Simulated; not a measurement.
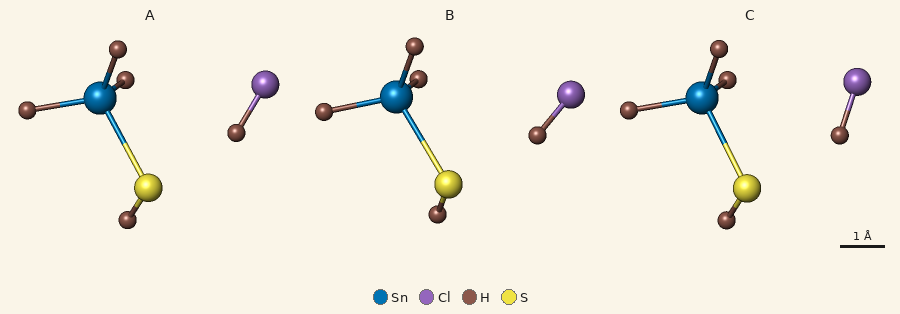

3 geometries from one relaxation of SnH5SCl, in shuffled order. Style: ball-and-stick. Shown face on.

The run was meant to prepare an end point of a later path (reaction) calculation, from a guessed geometry; whether the relaxed structure still is that end point isn't judged here.

Computed with RKS BHLYP/def2-SVP. Set-up: no spin polarisation; force threshold 0.03 eV/Å; at most 50 steps.

Order the frames from highest to lowest energy.

C, A, B. They are steps 0, 1, 7, at +7.15 kJ/mol, +4.91 kJ/mol relative to the last. After 5 accepted moves (7 points after the start) the energy has fallen by 7.15 kJ/mol. The largest force component goes from 1.1 to 0.0071 eV/Å. The line search rejected the trial steps at points 3, 6 of the run, counted from 0. The atom that moves furthest after the best rigid fit is the Cl atom (0.43 Å). Largest moves by element: Cl 0.43 Å, H 0.31 Å, Sn 0.13 Å, S 0.10 Å. Near-neighbour distances that change, for instance: Cl–H 1.330 → 1.293 Å, H–Sn 1.712 → 1.704 Å, S–Sn 2.443 → 2.451 Å. Cost: 22 s on 2 threads of Arm Neoverse V1, on a shared host, peak memory 0.19 GiB.

Limits of the set-up: the start holds two separate molecules, 2.6 Å apart at their closest, whose relative position is a soft coordinate and is computed without a dispersion correction.
